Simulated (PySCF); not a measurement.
# Run report: COS (charge +1), geometry relaxation

System: COS, charge +1, multiplicity 2.
Method: HF/3-21G, UHF (PySCF 2.14.0).

The atoms were displaced at random from an optimised geometry. The geometry is that of the parent species in another charge or spin state. Figures and captions count atoms from 1; the log counts them from 0 in places.

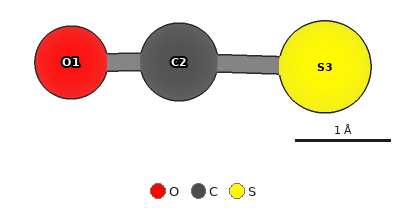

*The starting structure (ball-and-stick view, seen at an oblique angle; atoms are numbered from 1 in the order of the input).*

Bond lengths as drawn: C–O 1.13 Å and C–S 1.54 Å.

**Input (calc.py)**
```python
import numpy
from pyscf import gto, symm
from pyscf.hessian import thermo
from pyscf.geomopt.geometric_solver import kernel as optimise

system = gto.Mole()
system.atom = '''
O      1.716247     1.209130     1.024332
C      0.130348     0.093094     0.109039
S     -1.932708    -1.459564    -1.223813
'''
system.charge = 1
system.unit = 'bohr'
system.basis = '3-21g'
system.max_memory = 1860
system.spin = 1
system.verbose = 3
system.build()

myscf = system.UHF()
myscf.conv_tol = 1e-10
myscf = myscf.newton()
converged, mol_eq = optimise(myscf, maxsteps=80)
print('converged:', converged)
print(mol_eq.tostring())

myscf.reset(mol_eq)
system = mol_eq
myscf.kernel()
e_final = myscf.e_tot
print('E(%s) = %.9f' % ('HF', e_final))
hess = myscf.Hessian().kernel()
modes = thermo.harmonic_analysis(system, hess)
print('frequencies (1/cm)', numpy.round(modes['freq_wavenumber'], 1))
symm.geom.TOLERANCE = 1e-3  # for the symmetry number
th = thermo.thermo(myscf, modes['freq_au'], 298.15, 101325)
thermo.dump_thermo(system, th)
```

Launched with:
```bash
OMP_NUM_THREADS=1 python calc.py
```

**What the program printed**
```
#|     Arguments passed to driver run_optimizer():      |#
customengine              <pyscf.geomopt.geometric_solver.PySCFEngine object>
maxiter                   80
----------------------------------------------------------
Custom engine selected.
Bonds will be generated from interatomic distances less than 1.20 times sum of covalent radii
9 internal coordinates being used (instead of 9 Cartesians)
Internal coordinate system (atoms numbered from 1):
Distance 1-2
Distance 2-3
LinearAngleX 1-2-3
LinearAngleY 1-2-3
Translation-X 1-3
Translation-Y 1-3
Translation-Z 1-3
Rotation-A 1-3
Rotation-B 1-3
Rotation-C 1-3
<class 'geometric.internal.Distance'> : 2
<class 'geometric.internal.LinearAngle'> : 2
<class 'geometric.internal.TranslationX'> : 1
<class 'geometric.internal.TranslationY'> : 1
<class 'geometric.internal.TranslationZ'> : 1
<class 'geometric.internal.RotationA'> : 1
<class 'geometric.internal.RotationB'> : 1
<class 'geometric.internal.RotationC'> : 1
> ===== Optimization Info: ====
> Job type: Energy minimization
> Maximum number of optimization cycles: 80
> Initial / maximum trust radius (Angstrom): 0.100 / 0.300
> Convergence Criteria:
> Will converge when all 5 criteria are reached:
>  |Delta-E| < 1.00e-06
>  RMS-Grad  < 3.00e-04
>  Max-Grad  < 4.50e-04
>  RMS-Disp  < 1.20e-03
>  Max-Disp  < 1.80e-03
> === End Optimization Info ===

Geometry optimization cycle 1
Cartesian coordinates (Angstrom)
 Atom        New coordinates             dX        dY        dZ
   O   0.908199   0.639844   0.542053   -0.000000 -0.000000  0.000000
   C   0.068977   0.049263   0.057701    0.000000  0.000000  0.000000
   S  -1.022745  -0.772368  -0.647614    0.000000  0.000000  0.000000

WARN: HOMO -0.34287979767204 >= LUMO -0.34287979767204

converged SCF energy = -507.283407608678  <S^2> = 0.89215123  2S+1 = 2.1374295
--------------- SecondOrderUHF_Scanner gradients ---------------
         x                y                z
0 O    -0.0173932737    -0.0145849496    -0.0133445510
1 C    -0.0650900037    -0.0456894754    -0.0374028527
2 S     0.0824832774     0.0602744250     0.0507474037
----------------------------------------------
cycle 1: E = -507.283407609  dE = -507.283  norm(grad) = 0.146384
Step    0 : Gradient = 8.451e-02/1.141e-01 (rms/max) Energy = -507.2834076087
Hessian Eigenvalues: 5.00000e-02 5.00000e-02 5.00000e-02 ... 2.50000e-01 6.54435e-01 1.45845e+00

Geometry optimization cycle 2
Cartesian coordinates (Angstrom)
 Atom        New coordinates             dX        dY        dZ
   O   0.930833   0.661623   0.563364    0.022634  0.021779  0.021310
   C   0.096125   0.060451   0.062211    0.027148  0.011188  0.004510
   S  -1.072527  -0.805335  -0.673435   -0.049782 -0.032967 -0.025821
converged SCF energy = -507.296549170953  <S^2> = 0.88305846  2S+1 = 2.1289044
--------------- SecondOrderUHF_Scanner gradients ---------------
         x                y                z
0 O     0.0196285759     0.0132097424     0.0104770253
1 C    -0.0502590394    -0.0352398732    -0.0288242475
2 S     0.0306304635     0.0220301308     0.0183472222
----------------------------------------------
cycle 2: E = -507.296549171  dE = -0.0131416  norm(grad) = 0.0838354
Step    1 : Displace = 4.674e-02/6.505e-02 (rms/max) Trust = 1.000e-01 (=) Grad = 4.840e-02/6.781e-02 (rms/max) E (change) = -507.2965491710 (-1.314e-02) Quality = 1.281
Hessian Eigenvalues: 5.00000e-02 5.00000e-02 5.00000e-02 ... 2.47197e-01 3.90784e-01 1.63764e+00

Geometry optimization cycle 3
Cartesian coordinates (Angstrom)
 Atom        New coordinates             dX        dY        dZ
   O   0.935718   0.668992   0.571725    0.004885  0.007369  0.008361
   C   0.118927   0.070897   0.067476    0.022802  0.010446  0.005265
   S  -1.100215  -0.823150  -0.687061   -0.027687 -0.017815 -0.013626
converged SCF energy = -507.300497216209  <S^2> = 0.83654403  2S+1 = 2.0847485
--------------- SecondOrderUHF_Scanner gradients ---------------
         x                y                z
0 O     0.0149408956     0.0108910365     0.0091532572
1 C    -0.0281677334    -0.0205576353    -0.0172920977
2 S     0.0132268378     0.0096665988     0.0081388405
----------------------------------------------
cycle 3: E = -507.300497216  dE = -0.00394805  norm(grad) = 0.0477003
Step    2 : Displace = 2.630e-02/3.564e-02 (rms/max) Trust = 1.414e-01 (+) Grad = 2.754e-02/3.892e-02 (rms/max) E (change) = -507.3004972162 (-3.948e-03) Quality = 1.453
Hessian Eigenvalues: 5.00000e-02 5.00000e-02 5.00000e-02 ... 2.45731e-01 2.57009e-01 1.57377e+00

Geometry optimization cycle 4
Cartesian coordinates (Angstrom)
 Atom        New coordinates             dX        dY        dZ
   O   0.938623   0.673014   0.576192    0.002905  0.004022  0.004467
   C   0.138492   0.082259   0.075373    0.019564  0.011362  0.007897
   S  -1.122683  -0.838534  -0.699424   -0.022469 -0.015384 -0.012363
converged SCF energy = -507.301861508439  <S^2> = 0.79501446  2S+1 = 2.044519
--------------- SecondOrderUHF_Scanner gradients ---------------
         x                y                z
0 O    -0.0052789027    -0.0035198679    -0.0027720663
1 C     0.0025588483     0.0012943309     0.0007634236
2 S     0.0027200544     0.0022255371     0.0020086427
----------------------------------------------
cycle 4: E = -507.301861508  dE = -0.00136429  norm(grad) = 0.00855177
Step    3 : Displace = 2.239e-02/2.990e-02 (rms/max) Trust = 2.000e-01 (+) Grad = 4.937e-03/6.924e-03 (rms/max) E (change) = -507.3018615084 (-1.364e-03) Quality = 1.078
Hessian Eigenvalues: 5.00000e-02 5.00000e-02 5.00000e-02 ... 2.45731e-01 2.51739e-01 1.71262e+00

Geometry optimization cycle 5
Cartesian coordinates (Angstrom)
 Atom        New coordinates             dX        dY        dZ
   O   0.941599   0.674508   0.577063    0.002977  0.001494  0.000872
   C   0.139238   0.084028   0.077556    0.000746  0.001769  0.002183
   S  -1.126406  -0.841797  -0.702479   -0.003722 -0.003263 -0.003055
converged SCF energy = -507.301915386123  <S^2> = 0.7937759  2S+1 = 2.043307
--------------- SecondOrderUHF_Scanner gradients ---------------
         x                y                z
0 O    -0.0024822337    -0.0016254957    -0.0012617189
1 C     0.0015031280     0.0007816370     0.0004784222
2 S     0.0009791056     0.0008438587     0.0007832967
----------------------------------------------
cycle 5: E = -507.301915386  dE = -5.38777e-05  norm(grad) = 0.0039723
Step    4 : Displace = 4.248e-03/5.808e-03 (rms/max) Trust = 2.828e-01 (+) Grad = 2.293e-03/3.224e-03 (rms/max) E (change) = -507.3019153861 (-5.388e-05) Quality = 1.389
Hessian Eigenvalues: 5.00000e-02 5.00000e-02 5.00000e-02 ... 2.40826e-01 2.45731e-01 1.35155e+00

Geometry optimization cycle 6
Cartesian coordinates (Angstrom)
 Atom        New coordinates             dX        dY        dZ
   O   0.943735   0.675413   0.577453    0.002135  0.000905  0.000390
   C   0.139147   0.085126   0.079140   -0.000091  0.001098  0.001584
   S  -1.128451  -0.843799  -0.704453   -0.002045 -0.002002 -0.001974
converged SCF energy = -507.301926105524  <S^2> = 0.79357646  2S+1 = 2.0431118
--------------- SecondOrderUHF_Scanner gradients ---------------
         x                y                z
0 O     0.0000072148     0.0000427628     0.0000572867
1 C    -0.0000233221    -0.0000783660    -0.0001007922
2 S     0.0000161073     0.0000356033     0.0000435055
----------------------------------------------
cycle 6: E = -507.301926106  dE = -1.07194e-05  norm(grad) = 0.000159457
Step    5 : Displace = 2.666e-03/3.464e-03 (rms/max) Trust = 3.000e-01 (+) Grad = 9.206e-05/1.298e-04 (rms/max) E (change) = -507.3019261055 (-1.072e-05) Quality = 1.029
Hessian Eigenvalues: 5.00000e-02 5.00000e-02 5.00000e-02 ... 2.37131e-01 2.45731e-01 1.38699e+00

Geometry optimization cycle 7
Cartesian coordinates (Angstrom)
 Atom        New coordinates             dX        dY        dZ
   O   0.943854   0.675409   0.577398    0.000120 -0.000004 -0.000055
   C   0.139075   0.085234   0.079323   -0.000072  0.000109  0.000183
   S  -1.128499  -0.843904  -0.704581   -0.000048 -0.000105 -0.000128
converged SCF energy = -507.301926149021  <S^2> = 0.79348971  2S+1 = 2.0430269
--------------- SecondOrderUHF_Scanner gradients ---------------
         x                y                z
0 O     0.0000035248     0.0000174755     0.0000231751
1 C     0.0000109674    -0.0000163620    -0.0000276195
2 S    -0.0000144922    -0.0000011135     0.0000044444
----------------------------------------------
cycle 7: E = -507.301926149  dE = -4.34976e-08  norm(grad) = 4.72944e-05
```

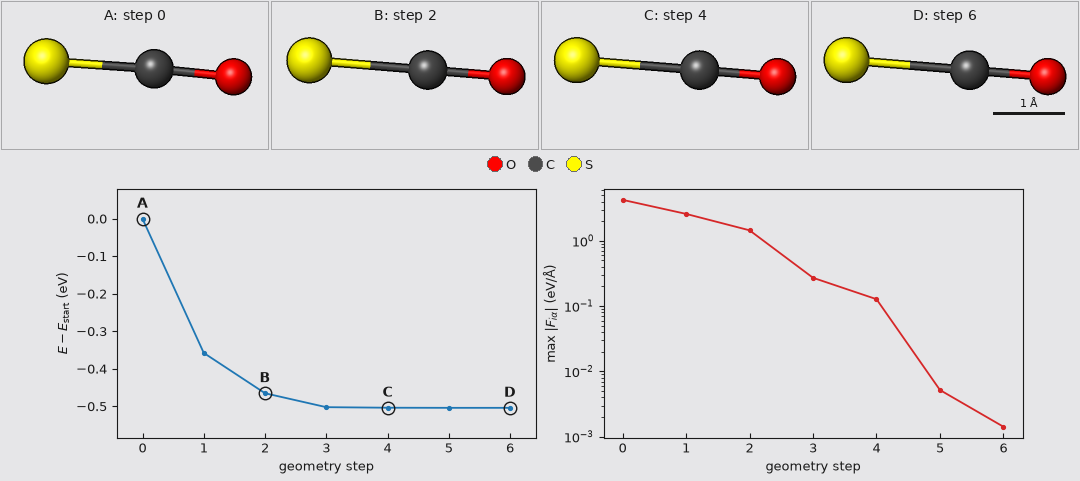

*Frames of the relaxation (ball-and-stick view, seen at a tilt) above the curves, on which the letters mark them (steps are counted from 0).*

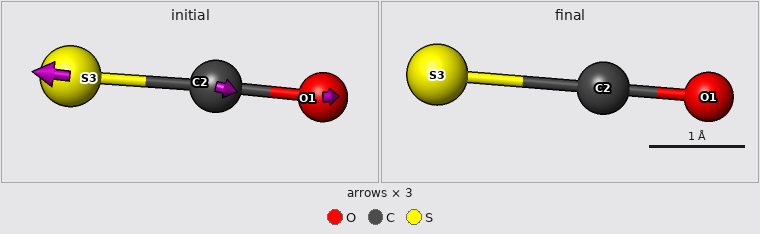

*Before (left) and after (right) the relaxation, at one scale (ball-and-stick view, seen at a tilt). The pink arrows give the displacements, magnified 3 times.*

After 6 geometry steps the energy has fallen by 0.504 eV. The largest force component goes from 4.2 to 0.0014 eV/Å. The largest move after the best rigid fit is that of S3, 0.14 Å. By element the largest moves are S 0.14 Å, C 0.08 Å, O 0.06 Å. Among the contacts that change: C2–S3 1.538 → 1.756 Å, O1–C2 1.135 → 1.115 Å. Among the angles that change: O1–C2–S3 177.4° → 180.0°. (Atoms are counted from 1 in the order of the input.)

```
Step    6 : Displace = 1.801e-04/2.233e-04 (rms/max) Trust = 3.000e-01 (=) Grad = 2.731e-05/3.392e-05 (rms/max) E (change) = -507.3019261490 (-4.350e-08) Quality = 1.217
Hessian Eigenvalues: 5.00000e-02 5.00000e-02 5.00000e-02 ... 2.37131e-01 2.45731e-01 1.38699e+00
Converged! =D

converged: True
O           0.94385444        0.67540893        0.57739805
C           0.13907537        0.08523449        0.07932311
S          -1.12849885       -0.84390417       -0.70458100

WARN: HOMO -0.319927417813793 >= LUMO -0.319927417813793

converged SCF energy = -507.301926149027  <S^2> = 0.79348862  2S+1 = 2.0430258
E(HF) = -507.301926149
frequencies (1/cm) [ 483.3  500.4  504.6 2227.4]
temperature 298.1500 [K]
pressure 101325.00 [Pa]
Rotational constants [GHz] 1281083936.01278 5.36679 5.36679
Symmetry number 1
Zero-point energy (ZPE) 0.00847 [Eh]   22225.272 [J/mol]
                           tot       elec      trans        rot        vib
Entropy [J/mol/K]       240.943      5.763    159.824     66.965      8.391
Cv [J/mol/K]             36.605      0.000     12.472      8.314     15.819
Cp [J/mol/K]             44.920      0.000     20.786      8.314     15.819
Internal energy [J/mol]                      3718.434   2478.956  24014.497
Internal energy [Eh]   -507.29042  -507.30193
Enthalpy [J/mol]                             6197.391   2478.956  24014.497
Enthalpy [Eh]          -507.28947
Gibbs free energy [J/mol]                  -41454.063 -17486.752  21512.741
Gibbs free energy [Eh] -507.31684
```

**Trajectory as extended XYZ (Å, eV, eV/Å), 7 frames, from step=0 to step=6**
```
3
Properties=species:S:1:pos:R:3:forces:R:3 step=0 energy=-13803.88474
O     0.9082    0.6398    0.5421    0.8944   0.7500   0.6862
C     0.0690    0.0493    0.0577    3.3471   2.3494   1.9233
S    -1.0227   -0.7724   -0.6476   -4.2415  -3.0994  -2.6095
3
Properties=species:S:1:pos:R:3:forces:R:3 step=1 energy=-13804.24234
O     0.9308    0.6616    0.5634   -1.0093  -0.6793  -0.5387
C     0.0961    0.0605    0.0622    2.5844   1.8121   1.4822
S    -1.0725   -0.8053   -0.6734   -1.5751  -1.1328  -0.9435
3
Properties=species:S:1:pos:R:3:forces:R:3 step=2 energy=-13804.34977
O     0.9357    0.6690    0.5717   -0.7683  -0.5600  -0.4707
C     0.1189    0.0709    0.0675    1.4484   1.0571   0.8892
S    -1.1002   -0.8232   -0.6871   -0.6802  -0.4971  -0.4185
3
Properties=species:S:1:pos:R:3:forces:R:3 step=3 energy=-13804.38690
O     0.9386    0.6730    0.5762    0.2715   0.1810   0.1425
C     0.1385    0.0823    0.0754   -0.1316  -0.0666  -0.0393
S    -1.1227   -0.8385   -0.6994   -0.1399  -0.1144  -0.1033
3
Properties=species:S:1:pos:R:3:forces:R:3 step=4 energy=-13804.38836
O     0.9416    0.6745    0.5771    0.1276   0.0836   0.0649
C     0.1392    0.0840    0.0776   -0.0773  -0.0402  -0.0246
S    -1.1264   -0.8418   -0.7025   -0.0503  -0.0434  -0.0403
3
Properties=species:S:1:pos:R:3:forces:R:3 step=5 energy=-13804.38865
O     0.9437    0.6754    0.5775   -0.0004  -0.0022  -0.0029
C     0.1391    0.0851    0.0791    0.0012   0.0040   0.0052
S    -1.1285   -0.8438   -0.7045   -0.0008  -0.0018  -0.0022
3
Properties=species:S:1:pos:R:3:forces:R:3 step=6 energy=-13804.38866
O     0.9439    0.6754    0.5774   -0.0002  -0.0009  -0.0012
C     0.1391    0.0852    0.0793   -0.0006   0.0008   0.0014
S    -1.1285   -0.8439   -0.7046    0.0007   0.0001  -0.0002
```

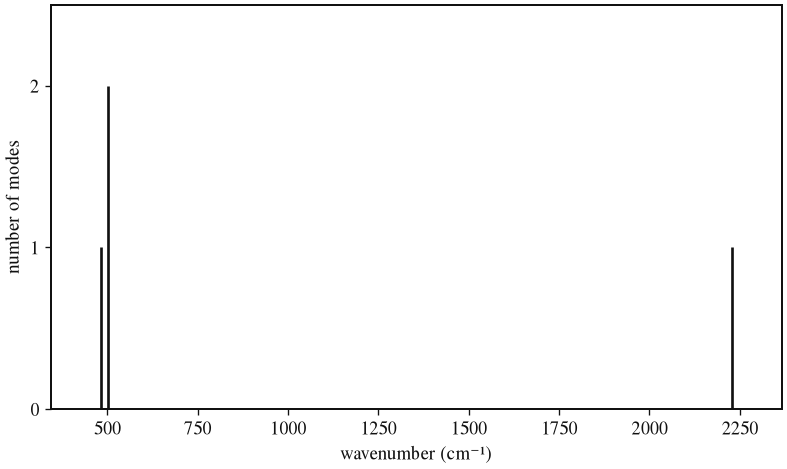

*Harmonic vibrational wavenumbers from the force constants; neighbouring modes closer than 8 cm⁻¹ are counted in one stick.*

4 modes from 483 to 2227 cm⁻¹, none imaginary.

**Summary**

```json
{"quantity": "outcome", "value": "converged"}
{"quantity": "total energy", "value": "−507.301926 hartree"}
{"quantity": "basis functions", "value": "31"}
{"quantity": "⟨S²⟩", "value": "0.793"}
{"quantity": "zero-point energy", "value": "0.008465 hartree"}
{"quantity": "wavenumbers, lowest and highest", "value": "483 and 2227 cm⁻¹"}
{"quantity": "hardware", "value": "1 thread of Arm Neoverse V2, 24 GiB of memory available, shared host"}
{"quantity": "wall time", "value": "2.5 s"}
{"quantity": "peak memory", "value": "0.14 GiB"}
```

**Notes**

The record of the run, not the program, notes: dipole of an ion depends on the origin.
